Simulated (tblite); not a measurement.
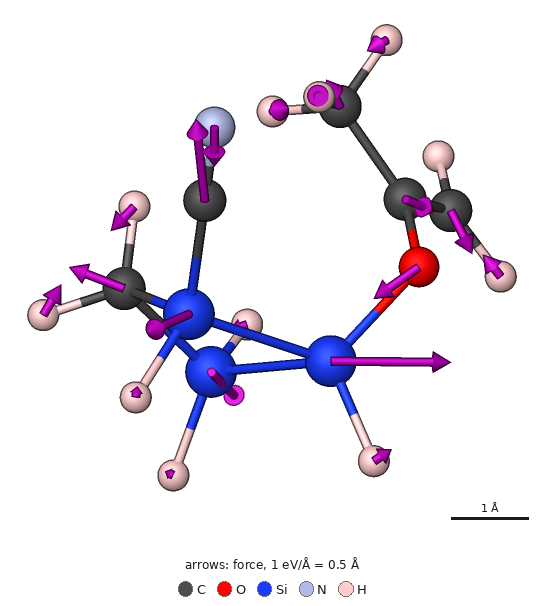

Starting geometry of C5H11NOSi3 with the computed forces as purple arrows. Style: ball-and-stick. Shown from a free direction.

All numbers below come from tblite, GFN2-xTB geometry optimisation, gas phase. 

Is this structure relaxed? If not, where do the atoms go?

It isn't relaxed: the largest force vector, on a Si atom, is 3.17 eV/Å. The final displacements have little in common with the starting forces (cosine between the two patterns 0.06). After 236 geometry steps the energy has fallen by 124.7 kJ/mol. The atom that moves furthest after the best rigid fit is an H atom (1.96 Å). Largest moves by element: H 1.96 Å, C 1.29 Å, N 0.99 Å, O 0.87 Å, Si 0.73 Å. Among the contacts that change: Si–Si 2.748 → 3.050 Å, Si–Si 2.205 → 2.357 Å, Si–Si 2.233 → 2.351 Å, O–Si 1.711 → 1.626 Å. Among the angles between lasting bonds that change: O–Si–H 115.3° → 95.4°, C–O–Si 120.8° → 137.9°, Si–Si–H 114.9° → 127.2°. Among other motions, torsion angles change about C–O by about 80°, C–C by about 55°, O–Si by about 35°. Cost: 3.1 s on 1 thread of Arm Neoverse V1, on a shared host.
